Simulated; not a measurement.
# Se on Li(100): change of the work function, part 2 of 6

How does Se on the bridge site change the work function of Li(100) as the layer fills?

Plane-wave DFT, PBE, built-in PAW (the session's first sound run).

So far, work function, upper face (eV): step 2 (the clean slab) 2.94.

### 3. The covered slab, k-mesh 3×3×1, coverage 0.111 ML

System of this step: Se/Li(100). The cell holds 46 atoms: 45 Li and 1 Se. Its edges and angles: a = 10.470 Å, b = 10.470 Å, c = 26.667 Å, α = 90.0°, β = 90.0°, γ = 90.0°. Vacuum lies along c.

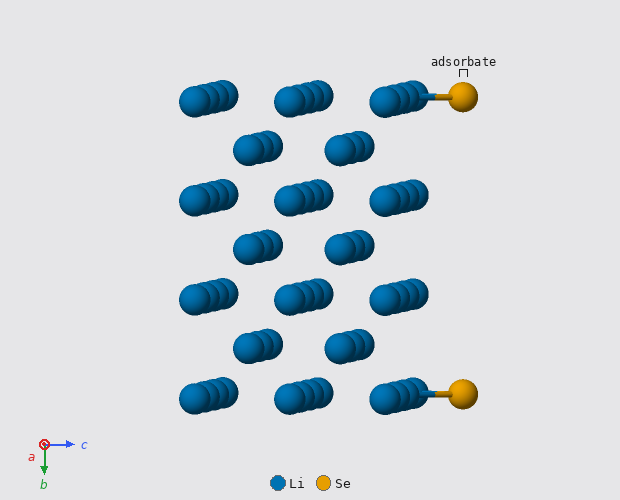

The cell of this step (lithium blue, selenium orange). Bonds to atoms that aren't drawn are left out. Some periodic images of atoms are drawn too.

The clean slab as it ended is repeated in the plane and the adsorbate is set on one face; the cell's size fixes the coverage, and the k-mesh shrinks with it to keep the sampling density about even. Adsorbate and upper layers relax, since the dipole depends on the height.

Contents of input.yaml:

```yaml
crystal:
  lattice:
    - [10.47, 0.0, 0.0]
    - [0.0, 10.47, 0.0]
    - [0.0, 0.0, 26.6672878728]
  atoms:
    - { symbol: Li, position: [0.0, 0.0, 0.337492138] }
    - { symbol: Li, position: [0.1666666667, 0.1666666667, 0.4029281137] }
    - { symbol: Li, position: [0.0, 0.0, 0.4636239963] }
    - { symbol: Li, position: [0.1666666667, 0.1666666667, 0.5243394108] }
    - { symbol: Li, position: [0.0, 0.0, 0.5900288213] }
    - { symbol: Li, position: [0.0, 0.3333333333, 0.337492138] }
    - { symbol: Li, position: [0.1666666667, 0.5, 0.4029281137] }
    - { symbol: Li, position: [0.0, 0.3333333333, 0.4636239963] }
    - { symbol: Li, position: [0.1666666667, 0.5, 0.5243394108] }
    - { symbol: Li, position: [0.0, 0.3333333333, 0.5900288213] }
    - { symbol: Li, position: [0.0, 0.6666666667, 0.337492138] }
    - { symbol: Li, position: [0.1666666667, 0.8333333333, 0.4029281137] }
    - { symbol: Li, position: [0.0, 0.6666666667, 0.4636239963] }
    - { symbol: Li, position: [0.1666666667, 0.8333333333, 0.5243394108] }
    - { symbol: Li, position: [0.0, 0.6666666667, 0.5900288213] }
    - { symbol: Li, position: [0.3333333333, 0.0, 0.337492138] }
    - { symbol: Li, position: [0.5, 0.1666666667, 0.4029281137] }
    - { symbol: Li, position: [0.3333333333, 0.0, 0.4636239963] }
    - { symbol: Li, position: [0.5, 0.1666666667, 0.5243394108] }
    - { symbol: Li, position: [0.3333333333, 0.0, 0.5900288213] }
    - { symbol: Li, position: [0.3333333333, 0.3333333333, 0.337492138] }
    - { symbol: Li, position: [0.5, 0.5, 0.4029281137] }
    - { symbol: Li, position: [0.3333333333, 0.3333333333, 0.4636239963] }
    - { symbol: Li, position: [0.5, 0.5, 0.5243394108] }
    - { symbol: Li, position: [0.3333333333, 0.3333333333, 0.5900288213] }
    - { symbol: Li, position: [0.3333333333, 0.6666666667, 0.337492138] }
    - { symbol: Li, position: [0.5, 0.8333333333, 0.4029281137] }
    - { symbol: Li, position: [0.3333333333, 0.6666666667, 0.4636239963] }
    - { symbol: Li, position: [0.5, 0.8333333333, 0.5243394108] }
    - { symbol: Li, position: [0.3333333333, 0.6666666667, 0.5900288213] }
    - { symbol: Li, position: [0.6666666667, 0.0, 0.337492138] }
    - { symbol: Li, position: [0.8333333333, 0.1666666667, 0.4029281137] }
    - { symbol: Li, position: [0.6666666667, 0.0, 0.4636239963] }
    - { symbol: Li, position: [0.8333333333, 0.1666666667, 0.5243394108] }
    - { symbol: Li, position: [0.6666666667, 0.0, 0.5900288213] }
    - { symbol: Li, position: [0.6666666667, 0.3333333333, 0.337492138] }
    - { symbol: Li, position: [0.8333333333, 0.5, 0.4029281137] }
    - { symbol: Li, position: [0.6666666667, 0.3333333333, 0.4636239963] }
    - { symbol: Li, position: [0.8333333333, 0.5, 0.5243394108] }
    - { symbol: Li, position: [0.6666666667, 0.3333333333, 0.5900288213] }
    - { symbol: Li, position: [0.6666666667, 0.6666666667, 0.337492138] }
    - { symbol: Li, position: [0.8333333333, 0.8333333333, 0.4029281137] }
    - { symbol: Li, position: [0.6666666667, 0.6666666667, 0.4636239963] }
    - { symbol: Li, position: [0.8333333333, 0.8333333333, 0.5243394108] }
    - { symbol: Li, position: [0.6666666667, 0.6666666667, 0.5900288213] }
    - { symbol: Se, position: [0.1666666667, 0.0, 0.662507862] }
kpoints:
  mp_grid: { grid: [3, 3, 1] }
hamiltonian:
  xc: pbe
scf:
  occupations: { method: fermi_dirac, width: 0.1 }
  convergence: { dr2_threshold: 1.0e-08 }
efield:
  axis: 3
  dipole_correction: true
  ramp_position: 0.97
  ramp_width: 0.06
relax:
  f_tol: 0.02
  max_steps: 60
  constraints:
    - { sites: [0, 1, 5, 6, 10, 11, 15, 16, 20, 21, 25, 26, 30, 31, 35, 36, 40, 41] }
output:
  bader: true
  write_potential: true
  write_density: true
  volumetric_format: npy
```

Run with:

```bash
$ dft run input.yaml --threads 4 --pin off --max-ram 6144MiB --backend cpu --events-out ev --progress --plain --runs-dir out
```

Numbers of over 12 decimals in the logs are rounded to 6 here.

Output:

```text
[...]
Crystal: 46 atoms, lattice volume = 2923.292 Å³
Basis set: ecut = 420 eV, 57173 PW (Γ), exchange–correlation on 144×144×360 points (8 copies of the dense FFT grid, shifted against one another)
Bands: 122, of which v1, the nominal top of the filled ones, is band 76 counted from 1 (75 counted from 0)
Symmetry: 4 space group operations
[...]
k-points: 4 of 9
[...]
SCF iter   1: F=—  HF=-14675.383212 eV  |F-HF|=—  |Δ(HF+E_count)|=         —  Δρ=7.57e-4  dr2=4.02e-1  ethr=1.77e-3  p=-0.623 e·Å  D=-3.86e-2 V/Å  ΔV_dip=1.03 eV  dr2_dipole=1.23e-1  V_vac-E_F(+/−)=3.90/2.87 eV  ⟨swp⟩=14.8  Hψ=3155  notcnv=0  defer=23
[...]
SCF iter   8: F=-14675.367555 eV  HF=-14675.367555 eV  |F-HF|=1.25e-8  |Δ(HF+E_count)|=   3.46e-8  Δρ=3.08e-7  dr2=6.67e-9  ethr=6.62e-12  p=-0.621 e·Å  D=-3.85e-2 V/Å  ΔV_dip=1.03 eV  dr2_dipole=3.46e-10  V_vac-E_F(+/−)=3.99/2.96 eV  ⟨swp⟩=9.0  Hψ=2305  notcnv=0
SCF 1 converged in 8 iterations: F = -14675.367555 eV  dr2 = 6.67e-9
[...]
relax step   1: F+E_penalty+E_count = -14675.36755531 eV  Δ(F+E_penalty+E_count) = +0.000e0 eV  max|allowed force component| = 1.608e0 eV/Å  Δτ_max = 0.0000 Å  (8 SCF iters, accepted)
[...]
SCF iter   8: F=-14675.715982 eV  HF=-14675.715982 eV  |F-HF|=6.94e-9  |Δ(HF+E_count)|=   7.68e-8  Δρ=2.03e-7  dr2=2.71e-9  ethr=6.62e-12  p=-0.524 e·Å  D=-3.24e-2 V/Å  ΔV_dip=0.86 eV  dr2_dipole=1.10e-11  V_vac-E_F(+/−)=3.82/2.96 eV  ⟨swp⟩=8.8  Hψ=2220  notcnv=0
SCF 2 converged in 8 iterations: F = -14675.715982 eV  dr2 = 2.71e-9
relax step   2: F+E_penalty+E_count = -14675.71598183 eV  Δ(F+E_penalty+E_count) = -3.484e-1 eV  max|allowed force component| = 9.227e-1 eV/Å  Δτ_max = 0.1949 Å  (8 SCF iters, accepted)
SCF iter   1: F=—  HF=-14675.911692 eV  |F-HF|=—  |Δ(HF+E_count)|=         —  Δρ=9.34e-4  dr2=9.62e-2  ethr=5.63e-4  p=-0.524 e·Å  D=-3.24e-2 V/Å  ΔV_dip=0.86 eV  dr2_dipole=1.37e-2  V_vac-E_F(+/−)=3.81/2.95 eV  ⟨swp⟩=4.2  Hψ=951  notcnv=0  defer=29
[...]
SCF iter   8: F=-14675.890700 eV  HF=-14675.890700 eV  |F-HF|=1.35e-8  |Δ(HF+E_count)|=   1.37e-7  Δρ=2.65e-7  dr2=5.73e-9  ethr=6.62e-12  p=-0.430 e·Å  D=-2.66e-2 V/Å  ΔV_dip=0.71 eV  dr2_dipole=4.90e-10  V_vac-E_F(+/−)=3.66/2.95 eV  ⟨swp⟩=9.0  Hψ=2266  notcnv=0
SCF 3 converged in 8 iterations: F = -14675.890700 eV  dr2 = 5.73e-9
relax step   3: F+E_penalty+E_count = -14675.89070004 eV  Δ(F+E_penalty+E_count) = -1.747e-1 eV  max|allowed force component| = 4.238e-1 eV/Å  Δτ_max = 0.1945 Å  (8 SCF iters, accepted)
[... from here on, the SCF cycles and remarks between the steps are left out ...]
relax step   4: F+E_penalty+E_count = -14676.08895946 eV  Δ(F+E_penalty+E_count) = -1.983e-1 eV  max|allowed force component| = 4.758e-1 eV/Å  Δτ_max = 0.1957 Å  (8 SCF iters, accepted)
relax step   5: F+E_penalty+E_count = -14676.31282608 eV  Δ(F+E_penalty+E_count) = -2.239e-1 eV  max|allowed force component| = 5.898e-1 eV/Å  Δτ_max = 0.1963 Å  (9 SCF iters, accepted)
relax step   6: F+E_penalty+E_count = -14676.52511881 eV  Δ(F+E_penalty+E_count) = -2.123e-1 eV  max|allowed force component| = 5.361e-1 eV/Å  Δτ_max = 0.1951 Å  (9 SCF iters, accepted)
relax step   7: F+E_penalty+E_count = -14676.69299030 eV  Δ(F+E_penalty+E_count) = -1.679e-1 eV  max|allowed force component| = 2.732e-1 eV/Å  Δτ_max = 0.1950 Å  (9 SCF iters, accepted)
relax step   8: F+E_penalty+E_count = -14676.75261332 eV  Δ(F+E_penalty+E_count) = -5.962e-2 eV  max|allowed force component| = 6.081e-2 eV/Å  Δτ_max = 0.1916 Å  (9 SCF iters, accepted)
relax step   9: F+E_penalty+E_count = -14676.74412826 eV  Δ(F+E_penalty+E_count) = +8.485e-3 eV  max|allowed force component| = 5.531e-2 eV/Å  Δτ_max = 0.2000 Å  (9 SCF iters, rejected (line search))
relax step  10: F+E_penalty+E_count = -14676.75877969 eV  Δ(F+E_penalty+E_count) = -6.166e-3 eV  max|allowed force component| = 2.445e-2 eV/Å  Δτ_max = 0.0919 Å  (9 SCF iters, accepted)
SCF iter   1: F=—  HF=-14676.761356 eV  |F-HF|=—  |Δ(HF+E_count)|=         —  Δρ=1.88e-4  dr2=1.24e-2  ethr=3.18e-5  p=-0.110 e·Å  D=-6.82e-3 V/Å  ΔV_dip=0.18 eV  dr2_dipole=3.61e-6  V_vac-E_F(+/−)=3.11/2.93 eV  ⟨swp⟩=2.0  Hψ=812  notcnv=0  defer=24
[...]
SCF iter   7: F=-14676.759674 eV  HF=-14676.759674 eV  |F-HF|=2.64e-9  |Δ(HF+E_count)|=   4.36e-8  Δρ=1.38e-7  dr2=1.36e-9  ethr=6.62e-12  p=-0.108 e·Å  D=-6.70e-3 V/Å  ΔV_dip=0.18 eV  dr2_dipole=3.23e-11  V_vac-E_F(+/−)=3.11/2.93 eV  ⟨swp⟩=8.0  Hψ=2077  notcnv=0
SCF 11 converged in 7 iterations: F = -14676.759674 eV  dr2 = 1.36e-9
relax step  11: F+E_penalty+E_count = -14676.75967372 eV  Δ(F+E_penalty+E_count) = -8.940e-4 eV  max|allowed force component| = 6.086e-3 eV/Å  Δτ_max = 0.0165 Å  (7 SCF iters, accepted)
NSCF: frozen V_eff on 4 k-points
[...]
SCF converged after 7 iterations
Free energy (F): -14676.759674 eV
[...]
Internal energy: -14676.047425 eV  (E = F + TS)
E sigma→0 (E₀):  -14676.403549 eV
Entropy (-TS):   -0.712249 eV (-15.484 meV/atom)
Fermi energy:    -1.570112 eV
Dipole field:    D = -0.006701 V/Å  (p = -0.108259 e·Å, saw-weighted, corrected)
Work function:   Φ+ = 3.1073 eV   Φ− = 2.9286 eV
[...]
--- Forces (eV/Å), atoms counted from 1 ---
  atom   1  Li    -0.00478388     0.00000000    -0.00642079
  atom   2  Li     0.00000000    -0.04162579     0.04366517
  atom   3  Li     0.00167349     0.00000000    -0.00030349
  atom   4  Li    -0.00000000    -0.00608552    -0.00290689
  atom   5  Li     0.00150121     0.00000000     0.00177802
  atom   6  Li     0.00112291     0.00105466     0.00114722
  atom   7  Li    -0.00000000     0.00000000    -0.03155693
  atom   8  Li     0.00182290     0.00409041    -0.00182244
  atom   9  Li     0.00000000     0.00000000     0.00318123
  atom  10  Li    -0.00236838    -0.00061186     0.00069690
  atom  11  Li     0.00112291    -0.00105466     0.00114722
  atom  12  Li     0.00000000     0.04162579     0.04366517
  atom  13  Li     0.00182290    -0.00409041    -0.00182244
  atom  14  Li    -0.00000000     0.00608552    -0.00290689
  atom  15  Li    -0.00236838     0.00061186     0.00069690
  atom  16  Li     0.00478388     0.00000000    -0.00642079
  atom  17  Li     0.00790132     0.05404741    -0.01853449
  atom  18  Li    -0.00167349     0.00000000    -0.00030349
  atom  19  Li     0.00393645     0.00231421     0.00135751
  atom  20  Li    -0.00150121     0.00000000     0.00177802
  atom  21  Li    -0.00112291     0.00105466     0.00114722
  atom  22  Li    -0.15578779     0.00000000     0.02435450
  atom  23  Li    -0.00182290     0.00409041    -0.00182244
  atom  24  Li     0.00000828     0.00000000    -0.00136413
  atom  25  Li     0.00236838    -0.00061186     0.00069690
  atom  26  Li    -0.00112291    -0.00105466     0.00114722
  atom  27  Li     0.00790132    -0.05404741    -0.01853449
  atom  28  Li    -0.00182290    -0.00409041    -0.00182244
  atom  29  Li     0.00393645    -0.00231421     0.00135751
  atom  30  Li     0.00236838     0.00061186     0.00069690
  atom  31  Li    -0.00000000     0.00000000    -0.00416873
  atom  32  Li    -0.00790132     0.05404741    -0.01853449
  atom  33  Li    -0.00000000     0.00000000    -0.00265946
  atom  34  Li    -0.00393645     0.00231421     0.00135751
  atom  35  Li     0.00000000     0.00000000     0.00224552
  atom  36  Li    -0.00000000     0.01134406    -0.00456954
  atom  37  Li     0.15578779     0.00000000     0.02435450
  atom  38  Li    -0.00000000     0.00304287    -0.00091966
  atom  39  Li    -0.00000828     0.00000000    -0.00136413
  atom  40  Li    -0.00000000     0.00023923    -0.00295561
  atom  41  Li     0.00000000    -0.01134406    -0.00456954
  atom  42  Li    -0.00790132    -0.05404741    -0.01853449
  atom  43  Li     0.00000000    -0.00304287    -0.00091966
  atom  44  Li    -0.00393645    -0.00231421     0.00135751
  atom  45  Li    -0.00000000    -0.00023923    -0.00295561
  atom  46  Se     0.00000000     0.00000000     0.00085508
  max |Σ_I F_I| component: 9.35e-6 eV/Å
--- Band table (eV) ---
  k-point 0: bands = [... 72 lower, -1.8959, -1.8810, -1.7755, -1.5924, -1.4871, -1.2843, -0.8123, -0.8069, ... 42 higher]
  k-point 1: bands = [... 72 lower, -1.9157, -1.6999, -1.5792, -1.4002, -1.3507, -1.3273, -1.2953, -1.2328, ... 42 higher]
  k-point 2: bands = [... 72 lower, -1.9141, -1.6553, -1.6391, -1.3817, -1.3506, -1.3088, -1.2891, -1.2244, ... 42 higher]
  k-point 3: bands = [... 72 lower, -1.8739, -1.7976, -1.6809, -1.6119, -1.5773, -1.4969, -1.3827, -1.2639, ... 42 higher]
--- Relaxed structure (11 steps of the walk, 10 accepted, 0 SCFs on fresh bases) ---
  F+E_penalty+E_count = -14676.75967372 eV   max|allowed force component| = 6.086e-3 eV/Å
  atoms:
    - { symbol: Li, position: [1.666665959832375e-11, 0.0, 0.337492] }
    - { symbol: Li, position: [0.166667, 0.1666666667, 0.402928] }
    - { symbol: Li, position: [-0.00350599, 0.0, 0.462856] }
    - { symbol: Li, position: [0.166667, 0.145484, 0.534920] }
    - { symbol: Li, position: [-0.052549, 0.0, 0.592733] }
    - { symbol: Li, position: [1.666665959832375e-11, 0.3333333333, 0.337492] }
    - { symbol: Li, position: [0.166667, 0.5, 0.402928] }
    - { symbol: Li, position: [0.00908976, 0.330620, 0.466910] }
    - { symbol: Li, position: [0.166667, 0.5, 0.529550] }
    - { symbol: Li, position: [-0.00467439, 0.326037, 0.592049] }
    - { symbol: Li, position: [1.666665959832375e-11, 0.666667, 0.337492] }
    - { symbol: Li, position: [0.166667, 0.8333333333, 0.402928] }
    - { symbol: Li, position: [0.00908976, 0.669380, 0.466910] }
    - { symbol: Li, position: [0.166667, 0.854516, 0.534920] }
    - { symbol: Li, position: [-0.00467439, 0.673963, 0.592049] }
    - { symbol: Li, position: [0.333333, 0.0, 0.337492] }
    - { symbol: Li, position: [0.500000, 0.1666666667, 0.402928] }
    - { symbol: Li, position: [0.336839, 0.0, 0.462856] }
    - { symbol: Li, position: [0.508463, 0.175528, 0.519751] }
    - { symbol: Li, position: [0.385882, 0.0, 0.592733] }
    - { symbol: Li, position: [0.333333, 0.3333333333, 0.337492] }
    - { symbol: Li, position: [0.500000, 0.5, 0.402928] }
    - { symbol: Li, position: [0.324244, 0.330620, 0.466910] }
    - { symbol: Li, position: [0.498321, 0.5, 0.525827] }
    - { symbol: Li, position: [0.338008, 0.326037, 0.592049] }
    - { symbol: Li, position: [0.333333, 0.666667, 0.337492] }
    - { symbol: Li, position: [0.500000, 0.8333333333, 0.402928] }
    - { symbol: Li, position: [0.324244, 0.669380, 0.466910] }
    - { symbol: Li, position: [0.508463, 0.824472, 0.519751] }
    - { symbol: Li, position: [0.338008, 0.673963, 0.592049] }
    - { symbol: Li, position: [0.666667, 0.0, 0.337492] }
    - { symbol: Li, position: [0.833333, 0.1666666667, 0.402928] }
    - { symbol: Li, position: [0.666667, 0.0, 0.461275] }
    - { symbol: Li, position: [0.824870, 0.175528, 0.519751] }
    - { symbol: Li, position: [0.666667, 0.0, 0.581199] }
    - { symbol: Li, position: [0.666667, 0.3333333333, 0.337492] }
    - { symbol: Li, position: [0.833333, 0.5, 0.402928] }
    - { symbol: Li, position: [0.666667, 0.341316, 0.460568] }
    - { symbol: Li, position: [0.835013, 0.5, 0.525827] }
    - { symbol: Li, position: [0.666667, 0.326567, 0.590840] }
    - { symbol: Li, position: [0.666667, 0.666667, 0.337492] }
    - { symbol: Li, position: [0.833333, 0.8333333333, 0.402928] }
    - { symbol: Li, position: [0.666667, 0.658684, 0.460568] }
    - { symbol: Li, position: [0.824870, 0.824472, 0.519751] }
    - { symbol: Li, position: [0.666667, 0.673433, 0.590840] }
    - { symbol: Se, position: [0.166667, 0.0, 0.609956] }
--- Bader charges: 46 sites ---
  site symbol  charge [e]  shift [e] shared [e]
     0     Li      0.7670     0.0032    -0.0098
     1     Li      0.7781     0.0005     0.0093
     2     Li      0.7888     0.0003    -0.0146
     3     Li      0.8115     0.0000     0.4081
     4     Li      0.8115     0.0002     0.1729
     5     Li      0.7661     0.0032    -0.0085
     6     Li      0.7784     0.0005    -0.0249
     7     Li      0.7939     0.0005     0.0312
     8     Li      0.7713     0.0004    -0.0180
     9     Li      0.7845     0.0046     0.1768
    10     Li      0.7661     0.0032    -0.0085
    11     Li      0.7781     0.0005     0.0093
    12     Li      0.7939     0.0005     0.0312
    13     Li      0.8115     0.0000     0.4081
    14     Li      0.7845     0.0046     0.1768
    15     Li      0.7670     0.0032    -0.0098
    16     Li      0.7793     0.0004    -0.0010
    17     Li      0.7888     0.0003    -0.0146
    18     Li      0.7703     0.0004    -0.0210
    19     Li      0.8115     0.0002     0.1729
    20     Li      0.7661     0.0032    -0.0085
    21     Li      0.7789     0.0004     0.0043
    22     Li      0.7939     0.0005     0.0312
    23     Li      0.7837     0.0004     0.0092
    24     Li      0.7845     0.0046     0.1768
    25     Li      0.7661     0.0032    -0.0085
    26     Li      0.7793     0.0004    -0.0010
    27     Li      0.7939     0.0005     0.0312
    28     Li      0.7703     0.0004    -0.0210
    29     Li      0.7845     0.0046     0.1768
    30     Li      0.7715     0.0030     0.0014
    31     Li      0.7793     0.0004    -0.0010
    32     Li      0.7916     0.0003     0.0211
    33     Li      0.7703     0.0004    -0.0210
    34     Li      0.7668     0.0015     0.0380
    35     Li      0.7717     0.0031    -0.0003
    36     Li      0.7789     0.0004     0.0043
    37     Li      0.7874     0.0004     0.0008
    38     Li      0.7837     0.0004     0.0092
    39     Li      0.7741     0.0033     0.0206
    40     Li      0.7717     0.0031    -0.0003
    41     Li      0.7793     0.0004    -0.0010
    42     Li      0.7874     0.0004     0.0008
    43     Li      0.7703     0.0004    -0.0210
    44     Li      0.7741     0.0033     0.0206
    45     Se     -1.9267     0.0005    -1.9283
  maxima off the nuclei: 38, with 33.2339 electrons
  on the straight line to a nucleus their density falls by 8.7e-4 to 5.9e-2 of itself; PAW files or a low cutoff
  can make one that falls by little (a run on other files and one at a higher cutoff tell): if they did, read the shared
  charge, to which what the maxima have on the atom's side is counted
  estimated error of the sums over rays = 8.6e-4 e
```

Run time: 20 min. Hardware: 4 threads of Arm Neoverse N1, shared host; peak memory 5.1 GiB.

Step by step:

```
step  energy less that of the first step (eV)  largest force component (eV/Å)
   1                                   0.0000                          1.6079
   2                                  -0.3484                          0.9227
   3                                  -0.5231                          0.4238
   4                                  -0.7214                          0.4758
   5                                  -0.9453                          0.5898
   6                                  -1.1576                          0.5361
   7                                  -1.3254                          0.2732
   8                                  -1.3851                          0.0608
   9                                  -1.3766                          0.0553
  10                                  -1.3912                          0.0244
  11                                  -1.3921                          0.0061
```

Relaxation step 9 was tried and not accepted.

Forces are held to the 4 operations that the run works with; a distortion that breaks them can't arise in this run.

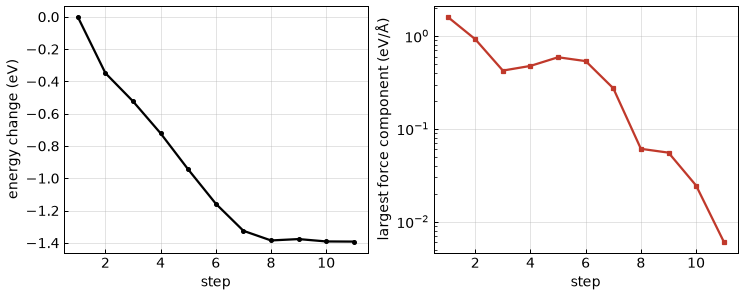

Energy and largest force along the relaxation.

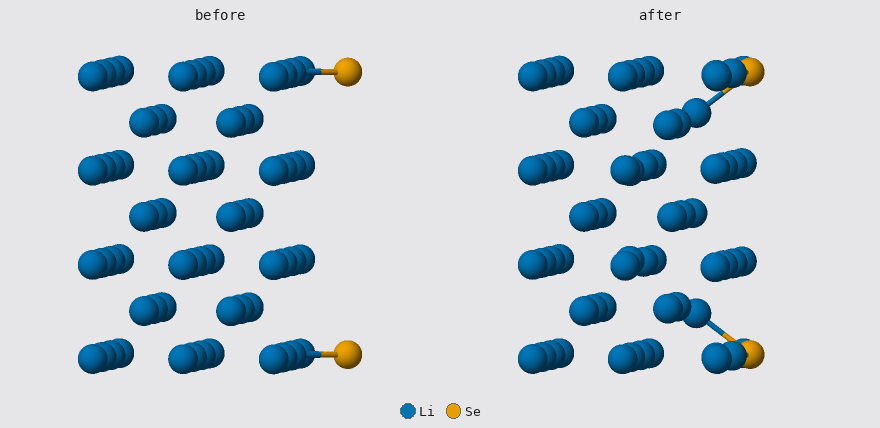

Before and after, at one scale. Bonds to atoms that aren't drawn are left out.

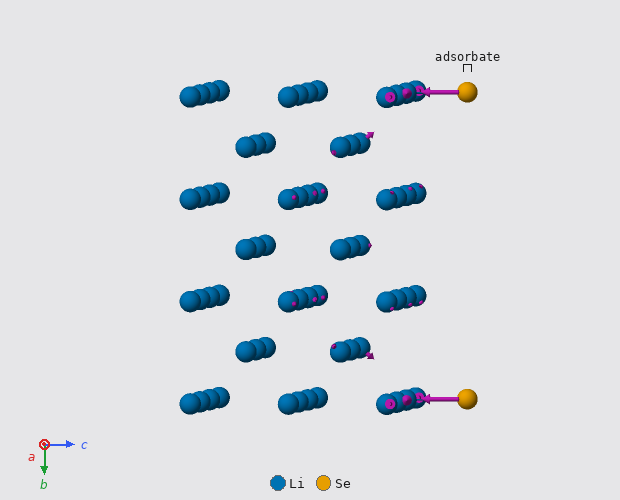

Displacements in the relaxation, scaled; the longest in the cell stands for 1.40 Å. Bonds to atoms that aren't drawn are left out. Some periodic images of atoms are drawn too.

The atoms that moved most (Å):

```
atom      dx      dy      dz  length
Se46   0.000   0.000  -1.401   1.401
 Li5  -0.550   0.000   0.072   0.555
Li20   0.550   0.000   0.072   0.555
 Li4   0.000  -0.222   0.282   0.359
Li14   0.000   0.222   0.282   0.359
Li35   0.000   0.000  -0.235   0.235
Li44  -0.089  -0.093  -0.122   0.177
Li34  -0.089   0.093  -0.122   0.177
```

This step gave:

```yaml
energy_at_zero_smearing: -14676.4035 eV
work_function_upper_face: 3.107 eV
work_function_lower_face: 2.929 eV
dipole_along_the_normal: -0.1083 e·Å
step_between_the_vacuum_levels: 0.1787 eV
```

(Continued in part 3 of 6.)

[Logs are printed without paths, hosts, clocks, repeated set-up lines and the standing remarks that a program may print on its own settings, such as how far it seeks lower states.]

[Hosts, paths, dates, database ids (printed as entryN), source tags and the programs' standing remarks are cut or masked in the printed files.]

[Maps of the electrostatic potential energy from the program leave out the sawtooth potential of an applied field or a dipole correction, so their vacuum need not be flat; planar profiles and work functions include it.]
